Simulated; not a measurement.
# BiSeBr: one candidate structure

Aim: relax BiSeBr from this start, matlockite type (P4/nmm, No. 129), and see where it ends.

Computed with an electronic-structure code (DFT PBE, scalar-relativistic, plane waves, PAW, unless a step's input says otherwise).

**1. The starting structure**

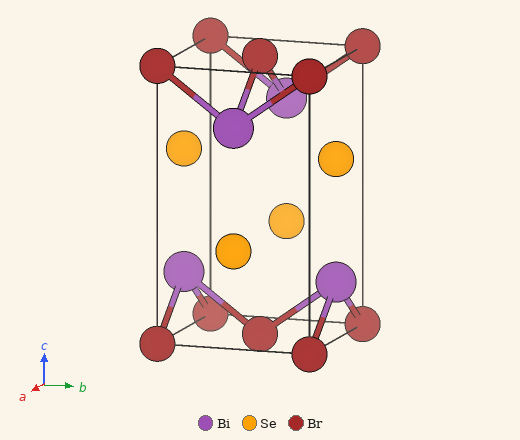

The starting structure, seen slightly off an axis (bismuth purple, selenium orange, bromine red). Atoms on the faces are drawn again on the opposite ones.

Structure file:

```cif
data_structure
_symmetry_space_group_name_H-M 'P4/nmm:1'
_symmetry_Int_Tables_number 129
_cell_length_a 4.7494
_cell_length_b 4.7494
_cell_length_c 8.3584
_cell_angle_alpha 90.000
_cell_angle_beta 90.000
_cell_angle_gamma 90.000
_cell_volume 188.54
loop_
_atom_site_label
_atom_site_type_symbol
_atom_site_symmetry_multiplicity
_atom_site_Wyckoff_symbol
_atom_site_fract_x
_atom_site_fract_y
_atom_site_fract_z
_atom_site_occupancy
Bi1 Bi 2 c 0.50000 0.00000 0.20550 1
Se1 Se 2 c 0.50000 0.00000 0.64850 1
Br1 Br 2 a 0.00000 0.00000 0.00000 1
```

**2. A first look at the start**

The input, input.yaml:

```yaml
crystal:
  lattice:
    - [4.7494147159, 0.0, 0.0]
    - [0.0, 4.7494147159, 0.0]
    - [0.0, 0.0, 8.3583776979]
  atoms:
    - { symbol: Bi, position: [0.5, 0.0, 0.2055] }
    - { symbol: Bi, position: [0.0, 0.5, 0.7945] }
    - { symbol: Se, position: [0.5, 0.0, 0.6485] }
    - { symbol: Se, position: [0.0, 0.5, 0.3515] }
    - { symbol: Br, position: [0.0, 0.0, 0.0] }
    - { symbol: Br, position: [0.5, 0.5, 0.0] }
basis:
  ecutwfc: 420
kpoints:
  mp_grid: { grid: [4, 4, 2] }
hamiltonian:
  xc: pbe
scf:
  occupations: { method: gaussian, width: 0.1 }
  lower_state_search: "off"
output:
  forces: true
  stress: true
  eigenvalues: true
```

Command:

```console
$ dft run input.yaml --threads 1 --pin off --max-ram 2560MiB --backend cpu --events-out ev --progress --plain --runs-dir out
```

The program printed, shortened:

```text
[...]
SCF converged after 7 iterations
Free energy (F): -41296.868426 eV
[...]
E sigma→0 (E₀):  -41296.864977 eV
Entropy (-TS):   -0.006899 eV (-1.150 meV/atom)
Fermi energy:    6.643519 eV
[...]
--- Forces (eV/Å), atoms counted from 1 ---
  atom   1  Bi     0.00000000     0.00000000     2.69245935
  atom   2  Bi     0.00000000     0.00000000    -2.69245935
  atom   3  Se     0.00000000     0.00000000     0.17319117
  atom   4  Se     0.00000000     0.00000000    -0.17319117
  atom   5  Br     0.00000000     0.00000000     0.00000000
  atom   6  Br     0.00000000     0.00000000    -0.00000000
[...]
--- Stress (GPa, compression-positive) ---
       -2.069115       0.000000       0.000000
        0.000000      -2.069115       0.000000
        0.000000       0.000000      -0.255903
  P = ⅓ Tr σ = -1.4647 GPa (-14.647 kbar)
--- Band table (eV; the first three rows and the last of 12) ---
[...]
```

Wall time 10 s (1 thread of Intel Xeon at 2.50GHz (Skylake/Cascade Lake), shared host); peak memory 0.47 GiB.

From the probe: pressure -1.5 GPa, largest force 2.69 eV/Å, gap on this mesh none (metal). With stress or forces this large, a rough relaxation on a coarse mesh goes ahead of the careful one.

**3. Coarse relaxation**

input.yaml, as its differences from that of step 2:

```diff
@@ -25 +25,6 @@
   eigenvalues: true
+relax:
+  adjacent_minimum: "off"
+  f_tol: 0.04
+  max_steps: 70
+  cell: { stress_tol: 0.4 }
```

Command:

```console
$ dft run input.yaml --threads 1 --pin off --max-ram 2560MiB --backend cpu --events-out ev --progress --plain --runs-dir out
```

The program printed:

```text
Warning: RAYON_NUM_THREADS=1 ignored (pool sized by the plan → 1); use --threads N
Engine: dft, x86_64-unknown-linux-gnu
Pseudopotentials: kind: paw
Pseudopotential: Bi, paw, valence charge 15, recommended cutoff 420 eV (normal), Bi.paw
Pseudopotential: Se, paw, valence charge 16, recommended cutoff 420 eV (normal), Se.paw
Pseudopotential: Br, paw, valence charge 7, recommended cutoff 420 eV (normal), Br.paw
Functional definition: PBE
  parameter kappa = 0.804
  parameter beta = 0.06672455060314922
  exchange = pbe_x(kappa = kappa, mu = beta*pi^2/3)
  correlation = pbe_c(beta = beta)
Crystal: 6 atoms, lattice volume = 188.539 Å³
Basis set: ecut = 420 eV, 3635 PW (Γ), exchange–correlation on 64×64×120 points (8 copies of the dense FFT grid, shifted against one another)
Bands: 46, of which v1, the nominal top of the filled ones, is band 38 counted from 1 (37 counted from 0)
Symmetry: 16 space group operations
Space group: P4/nmm (ITA 129), of the structure as read, at distance tolerance 5.7e-5 Å
k-points: 12 of 32
Non-local potential: Bi, projectors of the file, l = 0: 2, l = 1: 2, l = 2: 2, l = 3: 2
Non-local potential: Se, projectors of the file, l = 0: 2, l = 1: 2, l = 2: 3, l = 3: 1
Non-local potential: Br, projectors of the file, l = 0: 2, l = 1: 2, l = 2: 2
PAW form: soft (Blöchl's): semilocal exchange-correlation on the pseudo side does not see the compensation charge
PAW one-centre angular grid: Bi, 590 points (default); XC on 64 Gauss nodes
PAW one-centre angular grid: Se, 590 points (default); XC on 64 Gauss nodes
PAW one-centre angular grid: Br, 110 points (default); XC on 64 Gauss nodes
Initial density: superposition of atomic densities (neutral atoms: chi_scale 0, normalization atom), corrected by the library's trained network
Initial wavefunctions: pseudopotential atomic-orbital guess
Functional: x = pbe(κ = 0.804, μ = 0.2195149727645171), c = pbe(β = 0.06672455060314922)
SCF iter   1: F=—  HF=-41296.869760 eV  |F-HF|=—  |Δ(HF+E_count)|=         —  Δρ=2.42e-3  dr2=3.50e-2  ethr=1.77e-3  ⟨swp⟩=8.8  Hψ=2445  notcnv=0
preconditioner: auto → LDOS  [insulator: Δε(μ)=0.495 eV  Ē_g=8.647 eV  σ=0.100 eV  W_gap=0.80  n_scr=38 (ndim 8)  ℏωp=16.0 eV  f_vac=0.032  D(μ)=1.36/eV (n_scr^D=2)  ε∞_Penn≈4.4  β→1.0]
SCF iter   2: F=—  HF=-41296.891793 eV  |F-HF|=—  |Δ(HF+E_count)|=   2.20e-2  Δρ=4.55e-3  dr2=1.88e-1  ethr=4.60e-5  ⟨swp⟩=2.4  Hψ=898  notcnv=0  defer=18
SCF iter   3: F=—  HF=-41296.869224 eV  |F-HF|=—  |Δ(HF+E_count)|=   2.26e-2  Δρ=8.45e-4  dr2=3.68e-3  ethr=4.60e-5  ⟨swp⟩=2.1  Hψ=717  notcnv=0  defer=18
SCF iter   4: F=—  HF=-41296.868484 eV  |F-HF|=—  |Δ(HF+E_count)|=   7.40e-4  Δρ=1.60e-4  dr2=1.16e-4  ethr=4.84e-6  ⟨swp⟩=2.1  Hψ=857  notcnv=0  defer=18
SCF iter   5: F=—  HF=-41296.868460 eV  |F-HF|=—  |Δ(HF+E_count)|=   2.35e-5  Δρ=3.41e-5  dr2=2.15e-6  ethr=1.52e-7  ⟨swp⟩=2.0  Hψ=984  notcnv=0  defer=18
SCF iter   6: F=—  HF=-41296.868426 eV  |F-HF|=—  |Δ(HF+E_count)|=   3.42e-5  Δρ=1.01e-5  dr2=1.81e-7  ethr=2.83e-9  ⟨swp⟩=2.2  Hψ=987  notcnv=0  defer=18
SCF iter   7: F=-41296.868426 eV  HF=-41296.868426 eV  |F-HF|=1.02e-9  |Δ(HF+E_count)|=   2.06e-7  Δρ=4.01e-6  dr2=4.28e-8  ethr=1.32e-10  ⟨swp⟩=11.1  Hψ=2712  notcnv=0
SCF 1 converged in 7 iterations: F = -41296.868426 eV  dr2 = 4.28e-8
relax step   1: F+E_penalty+E_count = -41296.86842621 eV  Δ(F+E_penalty+E_count) = +0.000e0 eV  max|allowed force component| = 2.692e0 eV/Å  Δτ_max = 0.0000 Å  P = -1.465 GPa  Ω = 188.539 Å³  (7 SCF iters, dr2 threshold 1.00e-7 eV, accepted)
Crystal: 6 atoms, lattice volume = 185.764 Å³
Basis set: ecut = 420 eV, 3619 PW (Γ), exchange–correlation on 64×64×120 points (8 copies of the dense FFT grid, shifted against one another)
Initial density: handed on by an earlier stage of this run
Initial wavefunctions: those handed on with the density
iter 1 solved again at ethr=1.67e-4 eV; its pass at ethr=3.10e-3 eV (dr2=1.27e-1 eV) is discarded
SCF iter   1: F=—  HF=-41297.834509 eV  |F-HF|=—  |Δ(HF+E_count)|=         —  Δρ=7.82e-3  dr2=1.28e-1  ethr=1.67e-4  ⟨swp⟩=1.3  Hψ=2599  notcnv=0
preconditioner: auto → Resta (q_TF=auto, 2.351 Å⁻¹)  ε∞=4.4  [insulator: Δε(μ)=0.408 eV  Ē_g=8.910 eV  σ=0.100 eV  W_gap=1.00  n_scr=38 (ndim 8)  ℏωp=16.3 eV  f_vac=0.022  D(μ)=0.02/eV (n_scr^D=0)  ε∞_Penn≈4.4]
SCF iter   2: F=—  HF=-41297.802874 eV  |F-HF|=—  |Δ(HF+E_count)|=   3.16e-2  Δρ=3.68e-3  dr2=2.32e-2  ethr=1.67e-4  ⟨swp⟩=2.6  Hψ=906  notcnv=0
SCF iter   3: F=—  HF=-41297.799942 eV  |F-HF|=—  |Δ(HF+E_count)|=   2.93e-3  Δρ=1.02e-3  dr2=4.25e-3  ethr=3.05e-5  ⟨swp⟩=2.3  Hψ=801  notcnv=0
SCF iter   4: F=—  HF=-41297.800083 eV  |F-HF|=—  |Δ(HF+E_count)|=   1.42e-4  Δρ=6.34e-4  dr2=1.33e-3  ethr=5.59e-6  ⟨swp⟩=2.1  Hψ=643  notcnv=0
SCF iter   5: F=—  HF=-41297.800078 eV  |F-HF|=—  |Δ(HF+E_count)|=   5.18e-6  Δρ=2.22e-4  dr2=1.28e-4  ethr=1.75e-6  ⟨swp⟩=2.0  Hψ=954  notcnv=0
SCF iter   6: F=—  HF=-41297.800024 eV  |F-HF|=—  |Δ(HF+E_count)|=   5.44e-5  Δρ=6.13e-5  dr2=1.18e-5  ethr=1.69e-7  ⟨swp⟩=2.5  Hψ=940  notcnv=0
SCF iter   7: F=-41297.800029 eV  HF=-41297.800029 eV  |F-HF|=5.36e-7  |Δ(HF+E_count)|=   4.80e-6  Δρ=1.44e-5  dr2=5.03e-7  ethr=7.89e-10  ⟨swp⟩=6.2  Hψ=2771  notcnv=0
SCF 2 converged in 7 iterations: F = -41297.800029 eV  dr2 = 5.03e-7
relax step   2: F+E_penalty+E_count = -41297.80002904 eV  Δ(F+E_penalty+E_count) = -9.316e-1 eV  max|allowed force component| = 1.861e0 eV/Å  Δτ_max = 0.1957 Å  P = -3.293 GPa  Ω = 185.764 Å³  energy of the carried Pulay correction = +3.333e-4 eV  (7 SCF iters, dr2 threshold 6.00e-7 eV, accepted)
Crystal: 6 atoms, lattice volume = 176.741 Å³
Basis set: ecut = 420 eV, 3443 PW (Γ), exchange–correlation on 64×64×120 points (8 copies of the dense FFT grid, shifted against one another)
iter 1 solved again at ethr=2.15e-4 eV; its pass at ethr=3.10e-3 eV (dr2=1.63e-1 eV) is discarded
SCF iter   1: F=—  HF=-41298.695779 eV  |F-HF|=—  |Δ(HF+E_count)|=         —  Δρ=8.41e-3  dr2=1.64e-1  ethr=2.15e-4  ⟨swp⟩=1.7  Hψ=2704  notcnv=0
preconditioner: auto → Resta (q_TF=auto, 2.370 Å⁻¹)  ε∞=4.5  [insulator: Δε(μ)=0.589 eV  Ē_g=8.938 eV  σ=0.100 eV  W_gap=1.00  n_scr=38 (ndim 8)  ℏωp=16.8 eV  f_vac=0.009  D(μ)=0.00/eV (n_scr^D=0)  ε∞_Penn≈4.5]
SCF iter   2: F=—  HF=-41298.666129 eV  |F-HF|=—  |Δ(HF+E_count)|=   2.97e-2  Δρ=4.14e-3  dr2=5.06e-2  ethr=2.15e-4  ⟨swp⟩=1.8  Hψ=613  notcnv=0
SCF iter   3: F=—  HF=-41298.658822 eV  |F-HF|=—  |Δ(HF+E_count)|=   7.31e-3  Δρ=8.48e-4  dr2=2.72e-3  ethr=6.66e-5  ⟨swp⟩=2.4  Hψ=829  notcnv=0
SCF iter   4: F=—  HF=-41298.658908 eV  |F-HF|=—  |Δ(HF+E_count)|=   8.63e-5  Δρ=2.15e-4  dr2=1.40e-4  ethr=3.58e-6  ⟨swp⟩=2.4  Hψ=988  notcnv=0
SCF iter   5: F=—  HF=-41298.658780 eV  |F-HF|=—  |Δ(HF+E_count)|=   1.28e-4  Δρ=7.83e-5  dr2=1.14e-5  ethr=1.84e-7  ⟨swp⟩=2.0  Hψ=1004  notcnv=0
SCF iter   6: F=—  HF=-41298.658780 eV  |F-HF|=—  |Δ(HF+E_count)|=   2.59e-7  Δρ=2.87e-5  dr2=1.99e-6  ethr=1.50e-8  ⟨swp⟩=2.0  Hψ=1004  notcnv=0
SCF iter   7: F=-41298.658782 eV  HF=-41298.658782 eV  |F-HF|=1.26e-7  |Δ(HF+E_count)|=   2.01e-6  Δρ=6.45e-6  dr2=9.85e-8  ethr=7.89e-10  ⟨swp⟩=7.8  Hψ=2495  notcnv=0
SCF 3 converged in 7 iterations: F = -41298.658782 eV  dr2 = 9.85e-8
relax step   3: F+E_penalty+E_count = -41298.65878206 eV  Δ(F+E_penalty+E_count) = -8.588e-1 eV  max|allowed force component| = 1.211e0 eV/Å  Δτ_max = 0.1951 Å  P = -3.109 GPa  Ω = 176.741 Å³  energy of the carried Pulay correction = +1.452e-3 eV  (7 SCF iters, dr2 threshold 6.00e-7 eV, accepted)
[... 12 lines left out ...]
relax step   4: F+E_penalty+E_count = -41299.10839846 eV  Δ(F+E_penalty+E_count) = -4.496e-1 eV  max|allowed force component| = 3.919e-1 eV/Å  Δτ_max = 0.1949 Å  P = +0.170 GPa  Ω = 166.411 Å³  energy of the carried Pulay correction = +2.803e-3 eV  (7 SCF iters, dr2 threshold 6.00e-7 eV, accepted)
[... 12 lines left out ...]
relax step   5: F+E_penalty+E_count = -41299.12595058 eV  Δ(F+E_penalty+E_count) = -1.755e-2 eV  max|allowed force component| = 9.213e-2 eV/Å  Δτ_max = 0.0501 Å  P = -0.640 GPa  Ω = 167.205 Å³  energy of the carried Pulay correction = +2.696e-3 eV  (6 SCF iters, dr2 threshold 6.00e-7 eV, accepted)
[... 13 lines left out ...]
relax step   6: F+E_penalty+E_count = -41299.13121856 eV  Δ(F+E_penalty+E_count) = -5.268e-3 eV  max|allowed force component| = 1.758e-2 eV/Å  Δτ_max = 0.0110 Å  P = -0.088 GPa  Ω = 165.492 Å³  energy of the carried Pulay correction = +2.927e-3 eV  (6 SCF iters, dr2 threshold 6.00e-7 eV, accepted)
Basis set: ecut = 420 eV, 3251 PW (Γ), exchange–correlation on 64×64×108 points (8 copies of the dense FFT grid, shifted against one another)
Initial wavefunctions: pseudopotential atomic-orbital guess (no wavefunctions were taken with the density)
iter 1 solved again at ethr=1.09e-7 eV; its pass at ethr=3.10e-3 eV (dr2=8.29e-5 eV) is discarded
SCF iter   1: F=—  HF=-41299.128382 eV  |F-HF|=—  |Δ(HF+E_count)|=         —  Δρ=1.24e-4  dr2=4.47e-6  ethr=1.09e-7  ⟨swp⟩=4.1  Hψ=4032  notcnv=0
preconditioner: auto → Resta (q_TF=auto, 2.396 Å⁻¹)  ε∞=4.6  [insulator: Δε(μ)=0.110 eV  Ē_g=9.097 eV  σ=0.100 eV  W_gap=0.56  n_scr=38 (ndim 8)  ℏωp=17.3 eV  f_vac=0.003  D(μ)=2.09/eV (n_scr^D=6)  ε∞_Penn≈4.6]
SCF iter   2: F=—  HF=-41299.128281 eV  |F-HF|=—  |Δ(HF+E_count)|=   1.01e-4  Δρ=6.38e-5  dr2=1.12e-6  ethr=5.88e-9  ⟨swp⟩=2.0  Hψ=922  notcnv=0
SCF iter   3: F=—  HF=-41299.128283 eV  |F-HF|=—  |Δ(HF+E_count)|=   1.75e-6  Δρ=1.40e-5  dr2=7.36e-8  ethr=1.48e-9  ⟨swp⟩=2.5  Hψ=869  notcnv=0
SCF iter   4: F=—  HF=-41299.128283 eV  |F-HF|=—  |Δ(HF+E_count)|=   8.92e-8  Δρ=1.89e-6  dr2=5.74e-9  ethr=9.68e-11  ⟨swp⟩=2.0  Hψ=994  notcnv=0
iter 5 did not close the SCF: its close was put off for the readings that it lacked (scf_convergence_deferred on its scf_iter line)
SCF iter   5: F=-41299.128283 eV  HF=-41299.128283 eV  |F-HF|=2.55e-10  |Δ(HF+E_count)|=   1.47e-9  Δρ=3.99e-7  dr2=3.81e-10  ethr=7.55e-12  ⟨swp⟩=2.8  Hψ=1001  notcnv=0
SCF iter   6: F=-41299.128283 eV  HF=-41299.128283 eV  |F-HF|=5.82e-11  |Δ(HF+E_count)|=  3.20e-10  Δρ=1.18e-7  dr2=4.03e-11  ethr=1.00e-12  ⟨swp⟩=4.5  Hψ=1928  notcnv=0
SCF 7 converged in 6 iterations: F = -41299.128283 eV  dr2 = 4.03e-11
relax step   7: F+E_penalty+E_count = -41299.12828292 eV  Δ(F+E_penalty+E_count) = +2.936e-3 eV  max|allowed force component| = 1.758e-2 eV/Å  Δτ_max = 0.0000 Å  P = -0.090 GPa  Ω = 165.492 Å³  stress off target by 1.32e-1 GPa  SCF on the basis re-selected at this cell (its energy is not comparable with the rows above)  (6 SCF iters)
basis re-selected at this cell: Δ(F+E_penalty+E_count) = +2.936e-3 eV, ΔP = -0.002 GPa vs the last step (what re-selecting the basis moved, of the pressure what is left beyond the Pulay correction that the steps carried, after the strain that the cell walked since its last selection, with what the two solves' SCF thresholds leave and, on support functions, any second-order correction that the steps lacked; it is no measure of the basis error at this ecutwfc). The dense FFT grid was sized anew with the basis: this SCF ran on 32×32×54 points, the steps before it on 32×32×60, so part of this shift can come from that change (see relax.cell in the input reference). This SCF's stress stands 1.32e-1 GPa from its target on what of the cell is left free (relax.cell.stress_tol is 4.00e-1 GPa) and its largest allowed force component is 1.76e-2 eV/Å (relax.f_tol is 4.00e-2 eV/Å): within both
SCF converged after 6 iterations
Free energy (F): -41299.128283 eV
Harris-Foulkes:  -41299.128283 eV  (|F-HF|=5.82e-11)
Internal energy: -41299.117842 eV  (E = F + TS)
E sigma→0 (E₀):  -41299.123062 eV
Entropy (-TS):   -0.010441 eV (-1.740 meV/atom)
Fermi energy:    8.317296 eV
--- Per-component energies (eV) ---
  E_band       = -997.834378
  E_kinetic    = 1102.066410
  E_local      = -8697.278902  (includes V_loc(G=0)·N_el)
  E_nonlocal   = 74.663170
  E_hartree    = 3685.961406
  E_xc         = -1038.953770
  E_vxc        = -690.227170  (∫ρ·V_xc dr)
  E_paw        = -29642.306039  (= ΣΔE_a)
  E_vpaw       = -158.978261  (= ΣTr[D̂ρ^β])
  E_aug_tail   = -0.002137  (compensation charges beyond the density's cutoff)
  E_ewald      = -6783.267980
  E_smearing   = -0.010441  (= −TS)
  E_closure    = -0.000000  (closes the sum)
  Σ components = -41299.128283   (vs F -41299.128283, Δ=0.00e0)
--- Forces (eV/Å), atoms counted from 1 ---
  atom   1  Bi     0.00000000     0.00000000     0.01757778
  atom   2  Bi    -0.00000000     0.00000000    -0.01757778
  atom   3  Se     0.00000000     0.00000000     0.00139560
  atom   4  Se     0.00000000     0.00000000    -0.00139560
  atom   5  Br     0.00000000     0.00000000     0.00000000
  atom   6  Br     0.00000000     0.00000000    -0.00000000
  max |Σ_I F_I| component: 3.47e-18 eV/Å
--- Stress (GPa, compression-positive) ---
       -0.131979       0.000000       0.000000
        0.000000      -0.131979       0.000000
        0.000000       0.000000      -0.006730
  P = ⅓ Tr σ = -0.0902 GPa (-0.902 kbar)
--- Band table (eV; the first three rows and the last of 12) ---
  k-point 0: bands = ["-38.9502", "-38.9501", "-38.9501", "-38.9498", "-38.9494", "-38.9493", "-38.9488", "-38.9488", "-38.9486", "-38.9486", "-15.3262", "-15.3244", "-15.3097", "-15.3087", "-15.2532", "-15.2532", "-15.2494", "-15.2494", "-15.2449", "-15.2410", "-7.2326", "-5.5005", "-4.9915", "-3.8425", "-2.6619", "-0.9179", "3.8551", "3.8551", "4.7672", "5.1091", "5.7258", "5.7258", "6.0070", "6.3789", "6.3789", "6.6613", "7.5082", "7.5082", "10.1252", "10.1252", "11.0877", "11.2208", "11.3638", "11.3638", "12.0214", "14.8951"]
  k-point 1: bands = ["-38.9502", "-38.9501", "-38.9501", "-38.9498", "-38.9494", "-38.9493", "-38.9488", "-38.9488", "-38.9486", "-38.9486", "-15.3255", "-15.3251", "-15.3096", "-15.3087", "-15.2524", "-15.2524", "-15.2502", "-15.2502", "-15.2454", "-15.2404", "-7.1911", "-5.5005", "-5.2738", "-3.6080", "-2.2191", "-1.3667", "3.5695", "4.0287", "4.0287", "5.0532", "5.0532", "5.9980", "6.7696", "7.0138", "7.0138", "7.3929", "7.5275", "7.5275", "9.8453", "10.2236", "10.3167", "10.3167", "10.9600", "10.9600", "12.5442", "13.8020"]
  k-point 2: bands = ["-38.9502", "-38.9501", "-38.9500", "-38.9498", "-38.9494", "-38.9493", "-38.9488", "-38.9488", "-38.9486", "-38.9486", "-15.3230", "-15.3217", "-15.3108", "-15.3101", "-15.2546", "-15.2525", "-15.2519", "-15.2498", "-15.2430", "-15.2402", "-6.9895", "-5.7509", "-4.7613", "-3.7314", "-2.8755", "-1.3915", "4.1187", "4.2370", "4.6636", "4.8158", "5.3364", "5.8097", "6.0657", "6.5910", "6.8448", "6.9753", "7.0573", "7.3778", "9.1256", "9.2642", "10.1836", "10.3366", "11.4093", "11.5372", "13.4548", "14.9545"]
  k-point 11: bands = ["-38.9501", "-38.9501", "-38.9499", "-38.9499", "-38.9493", "-38.9493", "-38.9488", "-38.9488", "-38.9485", "-38.9485", "-15.3158", "-15.3158", "-15.3131", "-15.3131", "-15.2552", "-15.2552", "-15.2542", "-15.2542", "-15.2381", "-15.2381", "-6.2112", "-6.2112", "-4.0716", "-4.0716", "-2.3018", "-2.3018", "3.0615", "3.0615", "3.6552", "3.6552", "5.3739", "5.3739", "5.7971", "5.7971", "6.0304", "6.0304", "8.2624", "8.2624", "10.6236", "10.6236", "11.6859", "11.6859", "12.2749", "12.2749", "15.5234", "15.5234"]
--- Relaxed structure (6 steps of the walk, 6 accepted, 1 SCFs on fresh bases) ---
  F+E_penalty+E_count = -41299.12828292 eV   max|allowed force component| = 1.758e-2 eV/Å   (the final SCF, on the basis selected at the relaxed cell)
  cell:  # Å, volume = 165.4922 Å³
    - [4.555124732459437, -1.0368753327833528e-33, 0.0]
    - [-1.0368753327833528e-33, 4.555124732459437, 0.0]
    - [0.0, 0.0, 7.975849679944289]
  atoms:
    - { symbol: Bi, position: [0.5, -1.6368197848490053e-36, 0.2768824989535719] }
    - { symbol: Bi, position: [-5.755269566081939e-36, 0.5, 0.7231175010464278] }
    - { symbol: Se, position: [0.5, 2.1648261670583294e-36, 0.6330330926008556] }
    - { symbol: Se, position: [1.2302548705477875e-35, 0.5, 0.3669669073991442] }
    - { symbol: Br, position: [-5.438465736756318e-36, -5.280063822093508e-38, -1.9201592442106674e-36] }
    - { symbol: Br, position: [0.5, 0.5, 9.600796221053338e-36] }
```

It took 1.7 min on 1 thread of Intel Xeon at 2.50GHz (Skylake/Cascade Lake), shared host; peak memory 0.49 GiB.

Relaxation path:

| step | E - E(step 1) (eV/cell) | largest force component (eV/Å) | pressure (GPa) | volume (Å³) |
| --- | --- | --- | --- | --- |
| 1 | 0.0000 | 2.6925 | -1.46 | 188.54 |
| 2 | -0.9316 | 1.8610 | -3.29 | 185.76 |
| 3 | -1.7904 | 1.2114 | -3.11 | 176.74 |
| 4 | -2.2400 | 0.3919 | 0.17 | 166.41 |
| 5 | -2.2575 | 0.0921 | -0.64 | 167.21 |
| 6 | -2.2628 | 0.0176 | -0.09 | 165.49 |
| 7 | -2.2599 | 0.0176 | -0.09 | 165.49 |

Step 1 is the start. Step 7 repeats the geometry before it on a plane-wave basis chosen anew for that cell, so its energy need not be comparable with the rows above.

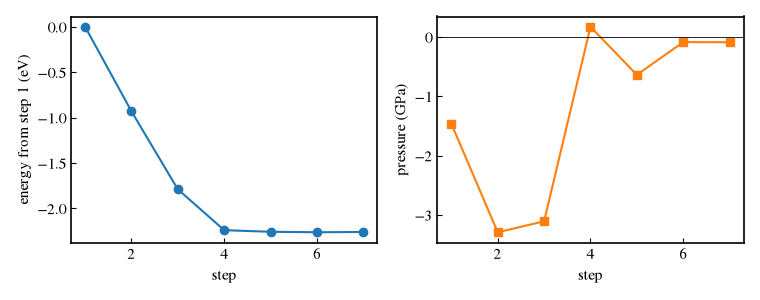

Energy and pressure along the relaxation.

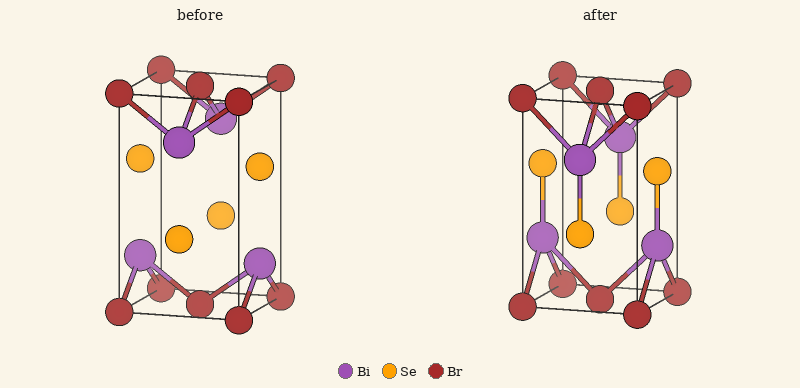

Before and after, at one scale.

|  | before | after | change |
| --- | --- | --- | --- |
| a (Å) | 4.749 | 4.555 | -4.1 % |
| b (Å) | 4.749 | 4.555 | -4.1 % |
| c (Å) | 8.358 | 7.976 | -4.6 % |
| volume (Å³/atom) | 31.42 | 27.58 | -12.2 % |
| shortest distance (Å) | 2.931 | 2.841 | -3.1 % |
| space group (0.01 Å) | P4/nmm | P4/nmm | same |

The run keeps the 16 symmetry operations of the start, so it could not have lowered the symmetry.

(Continued in part 2 of 2.)
